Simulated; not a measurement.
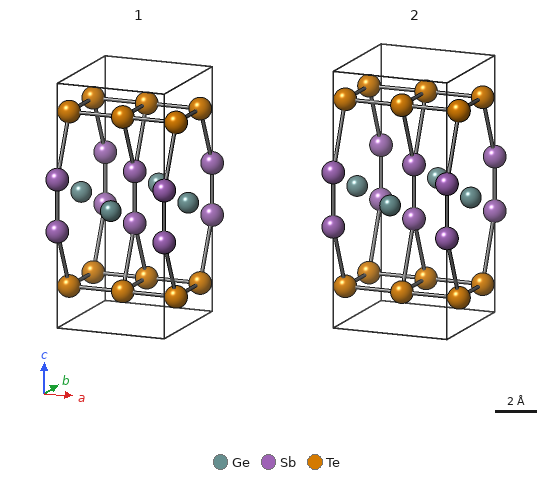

Two geometries of a crystal of GeSb2Te4 (a generated structure, set up in Cmmm) (coarse preliminary run), drawn at one scale. One is the start of a relaxation, the other its converged end. A ball-and-stick model of the conventional cell (2 times the calculation's cell), seen slightly off an axis. Lengths and directions refer to the drawn axes.

Theory: DFT PBE, scalar-relativistic, plane waves, PAW. Settings: plane-wave cutoff 420 eV; k-point mesh 4 × 4 × 2; occupations gaussian; smearing width 0.1 eV; no spin polarisation; cell and atoms relaxed; force threshold 0.04 eV/Å; at most 70 steps.

### Which geometry has the lower energy?

Structure 2 is the relaxed one. The largest moves relative to the cell, 0.10 Å, are those of Te atoms. Sb and Ge stay in place. Cell: a 5.674 → 6.032 Å (+6.3 %), b 6.058 → 6.033 Å (−0.4 %), c 12.335 → 12.937 Å (+4.9 %). Volume +11.0 %. Near-neighbour distances that change, for instance: Sb–Te 3.436 → 3.672 Å, Te–Te 2.837 → 3.016 Å, Sb–Sb 2.619 → 2.740 Å, Te–Te 3.036 → 2.990 Å. The space group stays Cmmm (No. 65). The energy falls by 0.621 eV per cell of the calculation in 4 accepted moves (5 points after the start). The largest force component goes from 1.5 to 0.038 eV/Å. The pressure goes from 5.39 to −0.11 GPa. At 1 point the geometry stayed and the basis and grid were re-selected for the new cell (energy shift of 3.6 meV per cell of the calculation at most each time). Cost: 51 s on 1 thread of AMD EPYC 7R13 Processor (Zen 3), with other jobs on the host, peak memory 0.62 GiB.

Limits of the set-up: the k-point mesh is coarse for a cell with partly filled bands; layers or molecules are held without a dispersion correction, so their spacing is unreliable.
